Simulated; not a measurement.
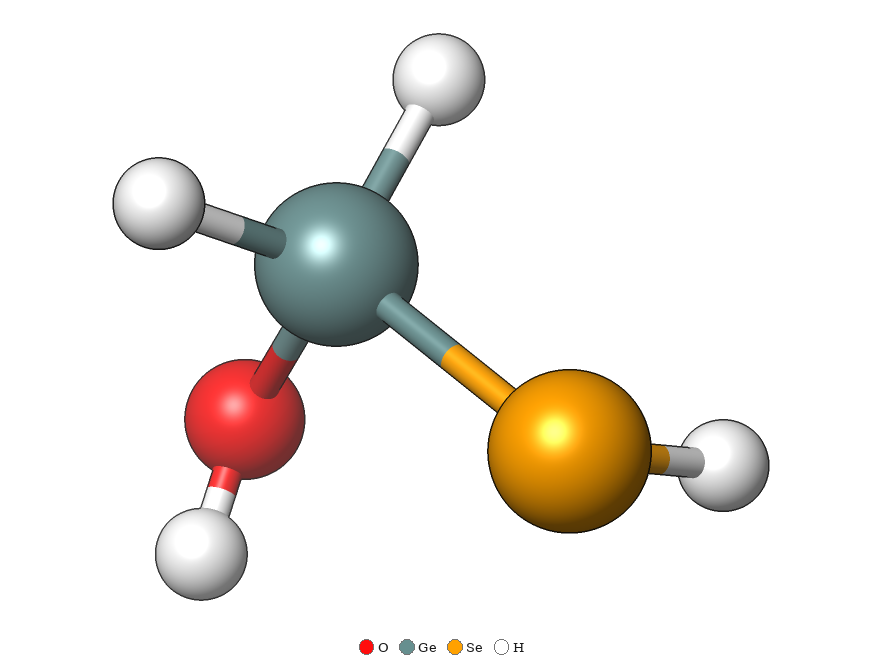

The structure as it stands in the input.

Input file:

```yaml
crystal:
  periodic: [false, false, false]
  atoms:
    - {symbol: O, position_ang: [-1.377466, -0.355559, -0.756099]}
    - {symbol: Ge, position_ang: [-0.164532, 0.561308, 0.163307]}
    - {symbol: Se, position_ang: [1.633956, -0.818875, 0.790591]}
    - {symbol: H, position_ang: [-1.597182, -1.189943, -0.334045]}
    - {symbol: H, position_ang: [0.260471, 1.674754, -0.796605]}
    - {symbol: H, position_ang: [-0.745516, 1.077811, 1.490541]}
    - {symbol: H, position_ang: [2.051568, -1.017497, -0.603389]}
basis:
  gaussian: {orbitals: "6-31G*"}
hamiltonian: {xc: {name: revPBE}, dispersion: d3bjatm}
md: {timestep: 0.5 fs, n_steps: 20, ensemble: nve, temperature: 300, initial_velocities: maxwell_boltzmann, seed: 42}
```

Command:

```sh
dft run in.yaml --threads 2 --pin off --events-out ev --progress --plain --max-ram 4352MiB
```

Output (its end):

```
mean field -123954.90574373 eV, -4555.2587664292 hartree, gradient 7.1e-6 eV, S^2 0.000000; 1 other end points of the search recorded, 0 dependent functions left out
the calculation of the forces begins
reference -123954.90578991 eV, -4555.2587681264 hartree; 39, 39 occupied and 54, 54 virtual orbitals, 1050 factors
md step    20: t =    10.00 fs  T =   183.7 K  F+E_penalty+E_count = -123955.21941590 eV  E_kin = 0.118701 eV  conserved = -123955.10071529 eV  (27 SCF iters)
Total energy: -123955.21946208 eV, -4555.2702953660 hartree
Atom 0 at    -1.411983    -0.337159    -0.799378 Å, force     0.162238     0.291461    -0.175324 eV/Å
Atom 1 at    -0.161913     0.545807     0.169419 Å, force    -0.422055     1.397911    -0.257200 eV/Å
Atom 2 at     1.640632    -0.812970     0.792473 Å, force     0.792012    -0.517413    -0.352313 eV/Å
Atom 3 at    -1.810330    -0.948445    -0.164891 Å, force    -0.448236    -0.595143     0.235484 eV/Å
Atom 4 at     0.249986     1.696184    -0.827968 Å, force     0.028388    -0.317341     0.212494 eV/Å
Atom 5 at    -0.805385     1.233159     1.480685 Å, force     0.377802    -0.533663    -0.428933 eV/Å
Atom 6 at     2.171228    -1.073589    -0.632255 Å, force    -0.490149     0.274189     0.765792 eV/Å
Dipole moment:    -0.036622    -0.030333     0.148875 e Å
```

The run converged.

The calculation behind this (7 atoms in its input) needed 38 s of wall time on 2 threads of Arm Neoverse V1. The host was shared with other jobs. The program was a development build.
